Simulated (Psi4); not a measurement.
**SiH₂IF: property calculation**

The run: property calculation of SiH₂IF, SMILES F[SiH2]I. Method and program: LDA0/STO-3G, RKS (Psi4 1.11).

The geometry comes from this level: PBE0-D4/def2-TZVP.

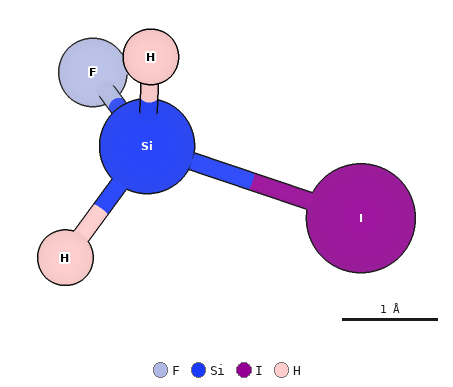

The structure as given in the input (ball-and-stick view, seen at an oblique angle).

## The input (calc.inp)
```
memory 1.6 GB

molecule system {
  0 1
  F
  Si 1 r2
  I 2 r3 1 a3
  H 2 r4 1 a4 3 d4
  H 2 r5 4 a5 1 d5

  r2 = 1.592425
  r3 = 2.421551
  a3 = 109.29355
  r4 = 1.476482
  a4 = 108.3191
  d4 = -118.56869
  r5 = 1.476581
  a5 = 112.97581
  d5 = 119.99529
  units angstrom
}

set basis STO-3G
set scf_type pk

e_tot, wfn = energy("lda0", return_wfn=True)
oeprop(wfn, "NO_OCCUPATIONS", "MAYER_INDICES", "MULLIKEN_CHARGES", "DIPOLE")
```

Hardware: 1 thread of Intel Xeon (Sapphire Rapids), 64 GiB of memory available, shared host.

Run as:
```bash
psi4 calc.inp calc.out -n 1
```

## What the program printed
```
Psi4 1.11 release

   => Loading Basis Set <=

    Name: STO-3G
    Role: ORBITAL
    Keyword: BASIS

         ---------------------------------------------------------
                                   SCF
                              RKS Reference
                        1 Threads,   1525 MiB Core
         ---------------------------------------------------------

  ==> Geometry <==

    Molecular point group: c1
    Full point group: C1

    Geometry (in Angstrom), charge = 0, multiplicity = 1:

       Center              X                  Y                   Z               Mass
    ------------   -----------------  -----------------  -----------------  -----------------
         F           -0.000001041873     1.641292094907    -2.002999086353    18.998403162730
         SI          -0.000001041873     1.641292094907    -0.410574086353    27.976926534650
         I           -0.000001041873    -0.644260127948     0.389526083752   126.904471900000
         H           -1.230996744105     2.311580340015     0.053497401546     1.007825032230
         H            1.231176498229     2.311497939003     0.053449017434     1.007825032230

  Running in c1 symmetry.

  Rotational constants: A =      0.63275  B =      0.06252  C =      0.05809 [cm^-1]
  Rotational constants: A =  18969.41107  B =   1874.16726  C =   1741.56152 [MHz]
  Nuclear repulsion =  311.806367969508074

  Charge       = 0
  Multiplicity = 1
  Electrons    = 78
  Nalpha       = 39
  Nbeta        = 39

  ==> Algorithm <==

  SCF Algorithm Type is PK.
  DIIS enabled.
  MOM disabled.
  Fractional occupation disabled.
  Guess Type is SAD.
  Energy threshold   = 1.00e-06
  Density threshold  = 1.00e-06
  Integral threshold = 1.00e-12

  ==> Primary Basis <==

  Basis Set: STO-3G
    Blend: STO-3G
    Number of shells: 21
    Number of basis functions: 43
    Number of Cartesian functions: 45
    Spherical Harmonics?: true
    Max angular momentum: 2

  ==> DFT Potential <==

   => LibXC <=

    Version 7.1.2

   => Composite Functional: LDA0 <=

    LDA0 Exchange-Correlation Functional

    Deriv               =              1
    GGA                 =          FALSE
    Meta                =          FALSE

    Exchange Hybrid     =           TRUE
    MP2 Hybrid          =          FALSE

   => Exchange Functionals <=

    0.7500   Slater exchange

   => Exact (HF) Exchange <=

    0.2500               HF

   => Correlation Functionals <=

   => LibXC Density Thresholds  <==

    XC_HYB_LDA_XC_LDA0:  1.00E-15

   => Molecular Quadrature <=

    Radial Scheme          =       TREUTLER
    Pruning Scheme         =           NONE
    Nuclear Scheme         =       TREUTLER

    Blocking Scheme        =         OCTREE
    BS radius alpha        =              1
    Pruning alpha          =              1
    Radial Points          =             75
    Spherical Points       =            302
    Total Points           =         104357
    Total Blocks           =            848
    Max Points             =            256
    Max Functions          =             41
    Weights Tolerance      =       1.00E-15

  ==> Integral Setup <==

  Using in-core PK algorithm.
   Calculation information:
      Number of atoms:                   5
      Number of AO shells:              21
      Number of primitives:             63
      Number of atomic orbitals:        45
      Number of basis functions:        43

      Integral cutoff                 1.00e-12
      Number of threads:                 1

  Performing in-core PK
  Using 895862 doubles for integral storage.
  We computed 19674 shell quartets total.
  Whereas there are 26796 unique shell quartets.

  ==> DiskJK: Disk-Based J/K Matrices <==

    J tasked:                  Yes
    K tasked:                  Yes
    wK tasked:                  No
    Memory [MiB]:             1127
    Schwarz Cutoff:          1E-12

  Cached 100.0% of DFT collocation blocks in 0.017 [GiB].

  Minimum eigenvalue in the overlap matrix is 3.1177025939E-01.
  Reciprocal condition number of the overlap matrix is 1.6761434020E-01.
    Using symmetric orthogonalization.

  ==> Pre-Iterations <==

  SCF Guess: Superposition of Atomic Densities via on-the-fly atomic UHF (no occupation information).

   -------------------------
    Irrep   Nso     Nmo
   -------------------------
     A         43      43
   -------------------------
    Total      43      43
   -------------------------

  ==> Iterations <==

                        Total Energy        Delta E     RMS |[F,P]|

   @RKS iter SAD: -7230.06299466567725   -7.23006e+03   0.00000e+00
   @RKS iter   1: -7231.73813764944134   -1.67514e+00   7.44583e-03 ADIIS/DIIS
   @RKS iter   2: -7231.76802665261948   -2.98890e-02   6.98836e-03 ADIIS/DIIS
   @RKS iter   3: -7231.83622439299597   -6.81977e-02   8.40776e-04 ADIIS/DIIS
   @RKS iter   4: -7231.83738595799969   -1.16157e-03   1.79255e-04 ADIIS/DIIS
   @RKS iter   5: -7231.83744042889975   -5.44709e-05   2.65280e-06 DIIS
   @RKS iter   6: -7231.83744044374998   -1.48502e-08   5.33094e-07 DIIS
  Energy and wave function converged.

  ==> Post-Iterations <==

   Electrons on quadrature grid:
      Ntotal   =   78.0000162287 ; deviation = 1.623e-05

    Orbital Energies [Eh]
    ---------------------

    Doubly Occupied:

       1A   -1152.886411     2A   -172.535768     3A   -164.744229
       4A   -164.742937     5A   -164.742906     6A    -65.339535
       7A    -33.447005     8A    -30.760739     9A    -30.756017
      10A    -30.755909    11A    -24.276392    12A    -22.076743
      13A    -22.075694    14A    -22.075617    15A    -22.072480
      16A    -22.072480    17A     -5.695122    18A     -5.175671
      19A     -4.462985    20A     -4.446267    21A     -4.445892
      22A     -3.479574    23A     -3.477534    24A     -3.475467
      25A     -1.563192    26A     -1.557645    27A     -1.557358
      28A     -1.544970    29A     -1.544963    30A     -1.100376
      31A     -0.569019    32A     -0.453736    33A     -0.362372
      34A     -0.331215    35A     -0.292026    36A     -0.221662
      37A     -0.212452    38A     -0.176273    39A     -0.172568

    Virtual:

      40A      0.148949    41A      0.278255    42A      0.309088
      43A      0.358205

    Final Occupation by Irrep:
              A
    DOCC [    39 ]
    NA   [    39 ]
    NB   [    39 ]

  @RKS Final Energy: -7231.83744044374998

   => Energetics <=

    Nuclear Repulsion Energy =            311.8063679695080737
    One-Electron Energy =              -10602.2818977056122094
    Two-Electron Energy =                3209.2705448617434740
    DFT Exchange-Correlation Energy =    -150.6324555693890659
    Empirical Dispersion Energy =           0.0000000000000000
    VV10 Nonlocal Energy =                  0.0000000000000000
    Total Energy =                      -7231.8374404437499834

Computation Completed

Properties will be evaluated at   0.000000,   0.000000,   0.000000 [a0]

Properties computed using the SCF density matrix

 Multipole Moments:

 ------------------------------------------------------------------------------------
     Multipole            Electronic (a.u.)      Nuclear  (a.u.)        Total (a.u.)
 ------------------------------------------------------------------------------------

 L = 1.  Multiply by 2.5417464519 to convert [e a0] to [Debye]
 Dipole X            :         -0.0002528            0.0001901           -0.0000627
 Dipole Y            :        -14.5649626           15.5467951            0.9818325
 Dipole Z            :          5.6022549           -5.7130203           -0.1107653
 Magnitude           :                                                    0.9880607

 ------------------------------------------------------------------------------------

	total time  =          1 seconds =       0.02 minutes

Properties will be evaluated at   0.000000,   0.000000,   0.000000 [a0]
OEProp: No title given, name of density matrix used for the following properties is 'SCF density'

 Multipole Moments:

 ------------------------------------------------------------------------------------
     Multipole            Electronic (a.u.)      Nuclear  (a.u.)        Total (a.u.)
 ------------------------------------------------------------------------------------

 L = 1.  Multiply by 2.5417464519 to convert [e a0] to [Debye]
 Dipole X            :         -0.0002528            0.0001901           -0.0000627
 Dipole Y            :        -14.5649626           15.5467951            0.9818325
 Dipole Z            :          5.6022549           -5.7130203           -0.1107653
 Magnitude           :                                                    0.9880607

 ------------------------------------------------------------------------------------
  Mulliken Charges: (a.u.)
   Center  Symbol    Alpha    Beta     Spin     Total
       1     F     4.60678  4.60678  0.00000 -0.21355
       2    SI     6.70103  6.70103  0.00000  0.59794
       3     I    26.60655 26.60655  0.00000 -0.21310
       4     H     0.54282  0.54282  0.00000 -0.08564
       5     H     0.54282  0.54282  0.00000 -0.08565

   Total alpha = 39.00000, Total beta = 39.00000, Total charge =  0.00000

  Mayer Bond Indices:

  Irrep: 1 Size: 5 x 5

                 1                   2                   3                   4                   5

    1     0.00000000000000     1.00879689469840     0.09649744350675     0.04896926774807     0.04897370676872
    2     1.00879689469840     0.00000000000000     0.86112687077482     0.87937449164636     0.87936896664004
    3     0.09649744350675     0.86112687077482     0.00000000000000     0.03910789701078     0.03910852203646
    4     0.04896926774807     0.87937449164636     0.03910789701078     0.00000000000000     0.02521333592304
    5     0.04897370676872     0.87936896664004     0.03910852203646     0.02521333592304     0.00000000000000

  Atomic Valences:

 #  #
 Irrep: 1
      1:    1.203237312721944
      2:    3.628667223759624
      3:    1.035840733328806
      4:    0.992664992328252
      5:    0.992664531368245

  Natural Orbital Occupations:

  Total Occupations:
  HONO-2 :   37  A    2.000
  HONO-1 :   38  A    2.000
  HONO-0 :   39  A    2.000
  LUNO+0 :   40  A    0.000
  LUNO+1 :   41  A    0.000
  LUNO+2 :   42  A    0.000
  LUNO+3 :   43  A   -0.000

    Psi4 run time: 0:00:01.22
```

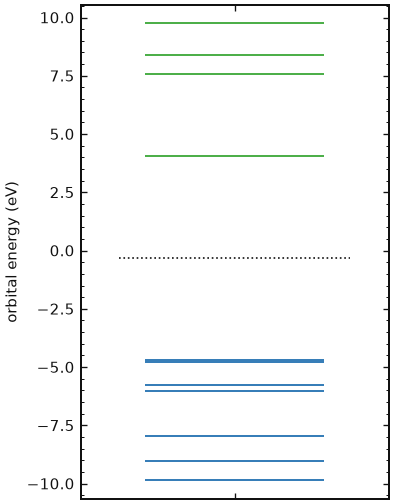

Orbital energies near the frontier; the dotted line parts filled from empty levels, and levels within 0.02 eV of each other stand side by side. Highest filled −4.70 eV, lowest empty 4.05 eV, 8.75 eV apart.

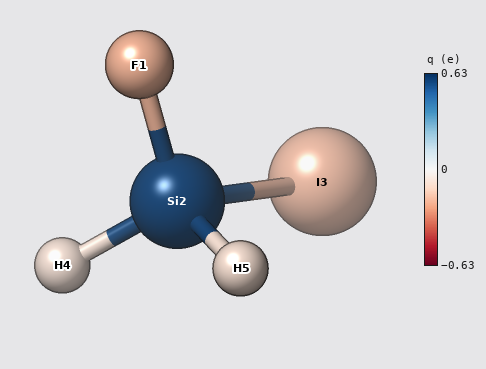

Mulliken charges, as the colour of each atom (ball-and-stick view, seen at a tilt; atoms are numbered from 1 in the order of the input). By element: F −0.21, Si +0.60, I −0.21 and H −0.09 e.

## Summary

| quantity | value |
| --- | --- |
| outcome | converged |
| total energy | −7231.837440 hartree |
| basis functions | 43 |
| HOMO | −4.70 eV |
| LUMO | 4.05 eV |
| dipole moment | 2.51 D |
| wall time | 2.1 s |
| peak memory | 0.22 GiB |
